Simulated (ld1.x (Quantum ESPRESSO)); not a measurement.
# A PAW potential for neodymium, from input to tests

Do these settings give a usable potential? It is generated, then checked for transferability, scattering, ghosts and hardness.

Method: ld1.x (Quantum ESPRESSO) 7.5, PBEsol, scalar-relativistic.

## Step 1: Settings

Typed settings, in words:

```json
{
 "element": "neodymium (Nd, Z = 60)",
 "type": "PAW",
 "frozen core": "[Kr] 4d10",
 "valence charge": "14",
 "reference configuration": "4f3 5s2 5p6 5d1 6s2 6p0",
 "partial waves": "5s (bound): rcut 1.85, rcutus 2.25 bohr; 6s (bound): rcut 1.85, rcutus 2.25 bohr; 5p (bound): rcut 2.20, rcutus 2.40 bohr; 6p (bound, empty): rcut 2.20, rcutus 2.40 bohr; 5d (bound): rcut 3.40, rcutus 3.90 bohr; 5d channel at 4.05 Ry: rcut 3.40, rcutus 3.90 bohr; 4f (bound): rcut 0.94, rcutus 1.00 bohr; 4f channel at -0.15 Ry: rcut 0.94, rcutus 1.00 bohr",
 "local potential": "all-electron potential smoothed inside 3.50 bohr (lloc = -1)",
 "core correction": "Bessel-smoothed model core inside 0.80 bohr",
 "augmentation charge": "PSQ, inside the norm-conserving radii"
}
```

## Step 2: Generation

Nd.in

```
 &input
   title='Nd', zed=60., rel=1, dft='PBESOL', iswitch=3,
   config='[Xe] 4f3 5d1 6s2 6p0',
   nld=4, rlderiv=4.25, eminld=-5.0, emaxld=5.0, deld=0.02
 /
 &inputp
   pseudotype=3, lpaw=.true., tm=.true., lloc=-1, rcloc=3.50,
   nlcc=.true., new_core_ps=.true., rcore=0.80,
   which_augfun='PSQ', rmatch_augfun_nc=.true.,
   file_pseudopw='Nd.UPF', file_wfcaegen='ae.wfc', file_wfcncgen='nc.wfc', file_beta='beta', file_chi='chi', file_wfcusgen='us.wfc'
 /
8
5S  1  0   2.00   0.00  1.85  2.25  0.0
6S  2  0   2.00   0.00  1.85  2.25  0.0
5P  2  1   6.00   0.00  2.20  2.40  0.0
6P  3  1   0.00   0.00  2.20  2.40  0.0
5D  3  2   1.00   0.00  3.40  3.90  0.0
5D  3  2   0.00   4.05  3.40  3.90  0.0
4F  4  3   3.00   0.00  0.94  1.00  0.0
4F  4  3   0.00  -0.15  0.94  1.00  0.0
 &test
   configts(1)='4f3 5s2 5p6 5d1 6s2 6p0'
 /
```

Run with:

```sh
$ ld1.x < Nd.in > Nd.out
```

Output in Nd.out (without the banner and most projector matrices):

```text
     Program LD1 v.7.5
     --------------------------- All-electron run ----------------------------

     Nd
     scalar relativistic calculation

     atomic number is 60.00
     dft =PBESOL   lsd =0 sic =0 latt =0  beta=0.20 tr2=1.0E-14
     Exchange-correlation= PBESOL
                           (   1   4  10   8   0   0   0)
     mesh =1257 r(mesh) = 100.04854 a.u. xmin = -7.00 dx = 0.01250
     1 Ry =  13.60569312 eV, c = 137.03599908

     n l     nl                  e(Ry)          e(Ha)          e(eV)
     1 0     1S 1( 2.00)     -3189.1466     -1594.5733    -43390.5496
     2 0     2S 1( 2.00)      -516.2535      -258.1267     -7023.9865
     2 1     2P 1( 6.00)      -461.5952      -230.7976     -6280.3232
     3 0     3S 1( 2.00)      -112.4279       -56.2140     -1529.6597
     3 1     3P 1( 6.00)       -95.1936       -47.5968     -1295.1752
     4 0     4S 1( 2.00)       -22.7424       -11.3712      -309.4258
     4 1     4P 1( 6.00)       -17.0856        -8.5428      -232.4610
     3 2     3D 1(10.00)       -71.2705       -35.6353      -969.6850
     5 0     5S 1( 2.00)        -3.2136        -1.6068       -43.7238
     5 1     5P 1( 6.00)        -1.8137        -0.9069       -24.6769
     4 2     4D 1(10.00)        -9.0424        -4.5212      -123.0282
     4 3     4F 1( 3.00)        -0.5103        -0.2552        -6.9431
     5 2     5D 1( 1.00)        -0.2162        -0.1081        -2.9416
     6 0     6S 1( 2.00)        -0.2862        -0.1431        -3.8938
     6 1     6P 1( 0.00)        -0.0975        -0.0487        -1.3263

     final scf error:  4.1E-15 reached in  34 iterations

     Etot =  -19240.804047 Ry,   -9620.402024 Ha, -261784.475306 eV

     Ekin =   20478.181683 Ry,   10239.090842 Ha,  278619.855696 eV
     Encl =  -46713.953908 Ry,  -23356.976954 Ha, -635575.721434 eV
     Eh   =    7431.496892 Ry,    3715.748446 Ha,  101110.666163 eV
     Exc  =    -436.528715 Ry,    -218.264357 Ha,   -5939.275732 eV

     normalization and overlap integrals

     s(1S/1S) =  1.000000  <r> =   0.0236  <r2> =    0.0008  r(max) =   0.0151
     s(2S/2S) =  1.000000  <r> =   0.1010  <r2> =    0.0120  r(max) =   0.0857
     s(2P/2P) =  1.000000  <r> =   0.0888  <r2> =    0.0096  r(max) =   0.0693
     s(3S/3S) =  1.000000  <r> =   0.2665  <r2> =    0.0811  r(max) =   0.2449
     s(3P/3P) =  1.000000  <r> =   0.2646  <r2> =    0.0811  r(max) =   0.2389
     s(4S/4S) =  1.000000  <r> =   0.6065  <r2> =    0.4150  r(max) =   0.5659
     s(4P/4P) =  1.000000  <r> =   0.6418  <r2> =    0.4683  r(max) =   0.5875
     s(3D/3D) =  1.000000  <r> =   0.2418  <r2> =    0.0689  r(max) =   0.1956
     s(5S/5S) =  1.000000  <r> =   1.4474  <r2> =    2.3547  r(max) =   1.3076
     s(5P/5P) =  1.000000  <r> =   1.6838  <r2> =    3.2175  r(max) =   1.4632
     s(4D/4D) =  1.000000  <r> =   0.7034  <r2> =    0.5738  r(max) =   0.6176
     s(4F/4F) =  1.000000  <r> =   0.9998  <r2> =    1.3206  r(max) =   0.6493
     s(5D/5D) =  1.000000  <r> =   2.8874  <r2> =   10.1564  r(max) =   2.0764
     s(6S/6S) =  1.000000  <r> =   4.1946  <r2> =   19.9304  r(max) =   3.5990
     s(6P/6P) =  1.000000  <r> =   5.7471  <r2> =   37.9900  r(max) =   4.7382

     ------------------------ End of All-electron run ------------------------

     --------------------- Generating PAW atomic setup --------------------

      Generating local potential from pseudized AE potential:
      Matching radius rcloc =   3.5000

      Local pseudo, rcloc= 3.510 Estimated cut-off energy=     1.96 Ry

      Computing core charge for nlcc:

       r > 0.80 : true rho core
      Core charge pseudized with two Bessel functions
      Integrated core pseudo-charge :  27.06
      Wfc-us  5S rcutus= 2.238  Estimated cut-off energy=    10.94 Ry
      Wfc-us  6S rcutus= 2.238  Estimated cut-off energy=    21.80 Ry
      Wfc-us  5P rcutus= 2.412  Estimated cut-off energy=    14.45 Ry
      Wfc-us  6P rcutus= 2.412  Estimated cut-off energy=    25.70 Ry
      Wfc-us  5D rcutus= 3.879  Estimated cut-off energy=     7.76 Ry
      Wfc-us  5D rcutus= 3.879  Estimated cut-off energy=    13.63 Ry
      Wfc-us  4F rcutus= 1.006  Estimated cut-off energy=   154.02 Ry
      Wfc-us  4F rcutus= 1.006  Estimated cut-off energy=   155.52 Ry

     Required augmentation: PSQ   radius:    3.900000

     Q pseudized with Bessel functions
     Expected ecutrho=     697.3458 due to l1=  2   l2=  3

     Estimated PAW energy = -529.739897 Ryd

     The PAW screened D coefficients
    -1.28445    -0.14849     0.00000     0.00000     0.00000     0.00000
     0.00000     0.00000
    -0.14849    -0.15792     0.00000     0.00000     0.00000     0.00000
     0.00000     0.00000
     0.00000     0.00000    -1.86784    -0.43651     0.00000     0.00000
     0.00000     0.00000
     0.00000     0.00000    -0.43651    -0.19987     0.00000     0.00000
     0.00000     0.00000
     0.00000     0.00000     0.00000     0.00000    -0.30968     0.10948
     0.00000     0.00000
     0.00000     0.00000     0.00000     0.00000     0.10948     0.51581
     0.00000     0.00000
     0.00000     0.00000     0.00000     0.00000     0.00000     0.00000
   -13.14264    -8.14111
     0.00000     0.00000     0.00000     0.00000     0.00000     0.00000
    -8.14111    -5.11311

     The PAW descreened D coefficients (US)
    -3.19258    -1.06223     0.00000     0.00000     0.00000     0.00000
     0.00000     0.00000
    -1.06223    -0.60672     0.00000     0.00000     0.00000     0.00000
     0.00000     0.00000
     0.00000     0.00000    -1.96117    -0.78955     0.00000     0.00000
     0.00000     0.00000
     0.00000     0.00000    -0.78955    -0.33535     0.00000     0.00000
     0.00000     0.00000
     0.00000     0.00000     0.00000     0.00000     0.27594     0.58381
     0.00000     0.00000
     0.00000     0.00000     0.00000     0.00000     0.58381    -1.11039
     0.00000     0.00000
     0.00000     0.00000     0.00000     0.00000     0.00000     0.00000
   -12.68970    -7.84421
     0.00000     0.00000     0.00000     0.00000     0.00000     0.00000
    -7.84421    -4.91861

     ------------------- End of pseudopotential generation -------------------

     [... the all-electron block is printed once more ...]


     Computing logarithmic derivative in   4.26066
     Computing logarithmic derivative in   4.26066
     Computing the partial wave expansion
     R is outside the sphere for l=    0 j= 0.00
     R is outside the sphere for l=    0 j= 0.00
     R is outside the sphere for l=    1 j= 0.00
     R is outside the sphere for l=    1 j= 0.00
     R is outside the sphere for l=    2 j= 0.00
     R is outside the sphere for l=    2 j= 0.00
     R is outside the sphere for l=    3 j= 0.00
     R is outside the sphere for l=    3 j= 0.00

     ---------------------- Testing the pseudopotential ----------------------

     Nd
     scalar relativistic calculation

     atomic number is 60.00   valence charge is 14.00
     dft = SLA  PW   PSX  PSC   lsd =0 sic =0 latt =0  beta=0.20 tr2=1.0E-14
     mesh =1257 r(mesh) = 100.04854 xmin = -7.00 dx = 0.01250

     n l     nl             e AE (Ry)        e PS (Ry)    De AE-PS (Ry)
     4 3     4F   1( 3.00)       -0.51031       -0.51026       -0.00005
     1 0     5S   1( 2.00)       -3.21364       -3.21361       -0.00003
     2 1     5P   1( 6.00)       -1.81372       -1.81370       -0.00002
     3 2     5D   1( 1.00)       -0.21620       -0.21619       -0.00001
     2 0     6S   1( 2.00)       -0.28619       -0.28619       -0.00000
     3 1     6P   1( 0.00)       -0.09748       -0.09748       -0.00000

     eps = 2.1E-15  iter = 10

     Etot =  -19240.804047 Ry,   -9620.402024 Ha, -261784.475306 eV
     Etotps =  -529.739898 Ry,    -264.869949 Ha,   -7207.478491 eV

     Ekin =     215.082309 Ry,     107.541154 Ha,    2926.343888 eV
     Encl =    -406.312316 Ry,    -203.156158 Ha,   -5528.160678 eV
     Ehrt =      98.018937 Ry,      49.009469 Ha,    1333.615578 eV
     Ecxc =    -436.528828 Ry,    -218.264414 Ha,   -5939.277279 eV
     (Ecc =     -92.519131 Ry,     -46.259565 Ha,   -1258.786901 eV)

     ---------------------- End of pseudopotential test ----------------------
```

Wall time 1.6 s (1 thread of Neoverse-V1, shared host). This counts the later configuration tests of the new file too.

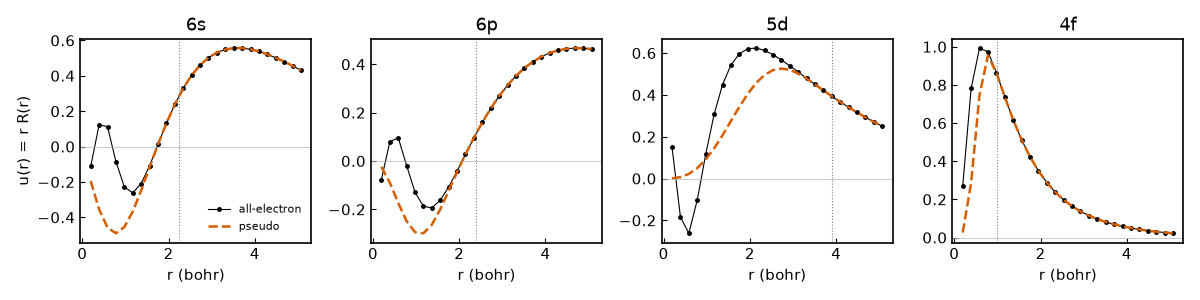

Bound waves of the atom and their pseudo partners (6s, 6p, 5d, 4f), with the matching radii dotted. The curves join 26 sampled radii, too few to resolve the innermost nodes.

## Step 3: Transferability test

Nd.test.in

```
 &input
   title='Nd', zed=60., rel=1, dft='PBESOL', iswitch=2,
   config='[Xe] 4f3 5d1 6s2 6p0'
 /
 &test
   file_pseudo='Nd.UPF', nconf=8,
   configts(1)='4f3 5s2 5p6 5d1 6s2 6p0',
   configts(2)='4f4 5s2 5p6 5d0 6s2 6p0',
   configts(3)='4f4 5s2 5p6 5d0 6s1 6p0',
   configts(4)='4f4 5s2 5p6 5d0 6s0 6p0',
   configts(5)='4f4 5s2 5p6 5d0 6s1 6p1',
   configts(6)='4f4 5s2 5p6 5d1 6s1 6p0',
   configts(7)='4f4 5s2 5p6 5d0 6s0 6p2',
   configts(8)='4f3 5s2 5p6 5d0 6s0 6p0'
 /
```

Run with:

```sh
$ ld1.x < Nd.test.in > Nd.test.out
```

Nd.test.out, the pseudopotential blocks:

```text
     ---------------------- Testing the pseudopotential ----------------------

     Nd
     scalar relativistic calculation

     atomic number is 60.00   valence charge is 14.00
     dft =SLA  PW   PSX  PSC   lsd =0 sic =0 latt =0  beta=0.20 tr2=1.0E-14
     mesh =1257 r(mesh) = 100.04854 xmin = -7.00 dx = 0.01250

     n l     nl             e AE (Ry)        e PS (Ry)    De AE-PS (Ry)
     4 3     4F   1( 3.00)       -0.51031       -0.51026       -0.00005
     1 0     5S   1( 2.00)       -3.21364       -3.21361       -0.00003
     2 1     5P   1( 6.00)       -1.81372       -1.81370       -0.00002
     3 2     5D   1( 1.00)       -0.21620       -0.21619       -0.00001
     2 0     6S   1( 2.00)       -0.28619       -0.28619       -0.00000
     3 1     6P   1( 0.00)       -0.09748       -0.09748       -0.00000

     eps = 4.1E-15  iter = 10

     Etot =  -19240.804047 Ry,   -9620.402024 Ha, -261784.475306 eV
     Etotps =  -529.739899 Ry,    -264.869949 Ha,   -7207.478496 eV

     Ekin =     215.082309 Ry,     107.541154 Ha,    2926.343887 eV
     Encl =    -406.312316 Ry,    -203.156158 Ha,   -5528.160682 eV
     Ehrt =      98.018937 Ry,      49.009469 Ha,    1333.615579 eV
     Ecxc =    -436.528828 Ry,    -218.264414 Ha,   -5939.277279 eV
     (Ecc =     -92.519131 Ry,     -46.259565 Ha,   -1258.786901 eV)

     ---------------------- End of pseudopotential test ----------------------
```

7 tests gave no usable energy difference (4f4 5s2 5p6 5d0 6s2 6p0; 4f4 5s2 5p6 5d0 6s1 6p0; 4f4 5s2 5p6 5d0 6s0 6p0; 4f4 5s2 5p6 5d0 6s1 6p1; others); the test run stopped with "negative rho".

## Step 4: Logarithmic derivatives

Taken from the files of the generation run. The phase is arctan(r·u′/u) with u = r·R, unwrapped, with energies in Ry. A pole is an energy at which the radial function vanishes at the test radius. The pseudo phase is shifted by a multiple of π to meet the all-electron one at the reference energy. Levels narrower than the energy grid can be missing from the poles. The last column is the largest difference on the grid between −1 and +1 Ry.

| channel | radius (bohr) | reference (Ry) | poles AE | poles PS | window around the reference with phases within 0.05 rad (Ry) | largest difference near zero (rad) |
| --- | --- | --- | --- | --- | --- | --- |
| s | 4.26 | -0.29 | -3.21, 0.38, 3.73 | -3.21, 0.38, 3.63 | below 1.7 | 0.001 |
| p | 4.26 | -0.10 | -1.80, 1.02, 4.57 | -1.80, 1.02, 4.66 | below 2.4 | 0.001 |
| d | 4.26 | -0.22 | -0.05, 2.26 | -0.03, 2.73 | -0.3 to 0.1 | 1.470 |
| f | 4.26 | -0.51 | -0.51, 1.55, 4.20 | -0.51, 1.57, 4.64 | below 2.3 | 0.009 |

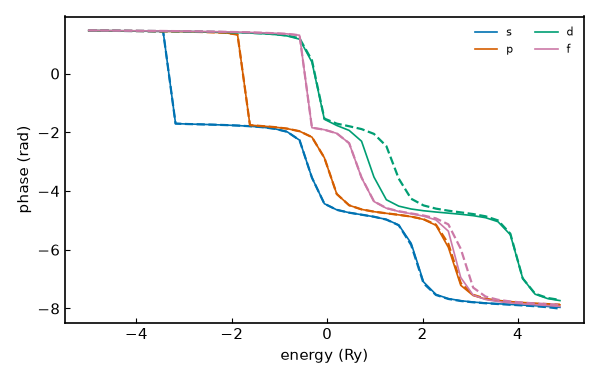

All-electron (solid) and pseudo (dashed) phases against energy.

## Step 5: Cutoff and ghost test in a Bessel basis

This step uses the generator's waves and projectors in a separate script. Basis: spherical Bessel functions vanishing at 20 bohr, q² up to the cutoff; potential fixed at the reference.

All-electron valence levels (Ry): 5s -3.2136, 6s -0.2862, 5p -1.8137, 6p -0.0975, 5d -0.2162, 4f -0.5103. The lowest levels of each channel (Ry) by cutoff; the last column sums, over occupied levels, occupation times the distance from the level at 400 Ry. A positive value at high cutoff is not a bound level.

| cutoff (Ry) | s #1 | s #2 | p #1 | p #2 | d #1 | f #1 | Σ f·Δε (mRy) |
| --- | --- | --- | --- | --- | --- | --- | --- |
| 8 | -3.2030 | -0.2721 | -1.7799 | -0.0829 | -0.2161 | 0.0945 | 2067.1 |
| 21 | -3.2136 | -0.2862 | -1.8135 | -0.0973 | -0.2162 | 0.0945 | 1816.0 |
| 45 | -3.2136 | -0.2862 | -1.8137 | -0.0974 | -0.2162 | 0.0945 | 1814.5 |
| 90 | -3.2136 | -0.2862 | -1.8137 | -0.0974 | -0.2162 | -0.3148 | 586.6 |
| 140 | -3.2136 | -0.2862 | -1.8137 | -0.0974 | -0.2162 | -0.5077 | 8.1 |
| 160 | -3.2136 | -0.2862 | -1.8137 | -0.0974 | -0.2162 | -0.5080 | 7.1 |
| 230 | -3.2136 | -0.2862 | -1.8137 | -0.0974 | -0.2162 | -0.5101 | 0.7 |
| 300 | -3.2136 | -0.2862 | -1.8137 | -0.0974 | -0.2162 | -0.5103 | 0.3 |
| 400 | -3.2136 | -0.2862 | -1.8137 | -0.0974 | -0.2162 | -0.5104 | 0.0 |

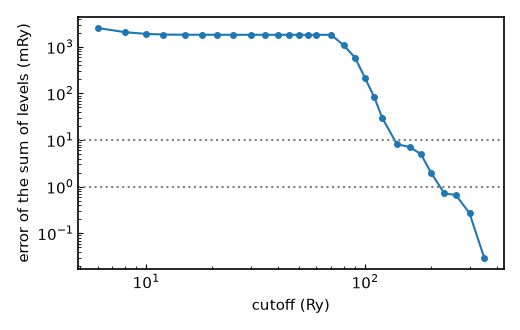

Occupation-weighted error of the valence levels against the cutoff; the dotted lines mark 10 and 1 mRy.

The sum stays within 10 mRy from 140 Ry and within 1 mRy from 230 Ry. The sum leaves out empty levels, which can need more. Ghost test: no level below the all-electron spectrum of its channel (s, p, d, f tested).

## Step 6: Summary of results

| quantity | value |
| --- | --- |
| cutoffs for 10 and 1 mRy, occupied levels | 140 Ry and 230 Ry |
| bound ghosts | none found |
| configuration tests | no usable energy difference |
| largest phase difference near zero energy, channels read | 1.470 rad |
| lowest eigenvalue of the overlap (Bessel basis) | 0.177 (p) |
| density cutoff estimated by the generator | 697 Ry |

**Reading.** The test run broke off, so later configurations gave nothing; no test gave an energy difference. By its cutoff, 140 Ry for the looser tolerance, it is very hard. The slowest occupied level is 4f: taken alone it needs 200 Ry to come within 1 mRy, against 18 Ry for 6s. No bound ghost shows below the valence levels. Of the channels read, d scatters worst near zero energy, by up to 1.47 rad. These are tests on the free atom; a crystal test is still owed.
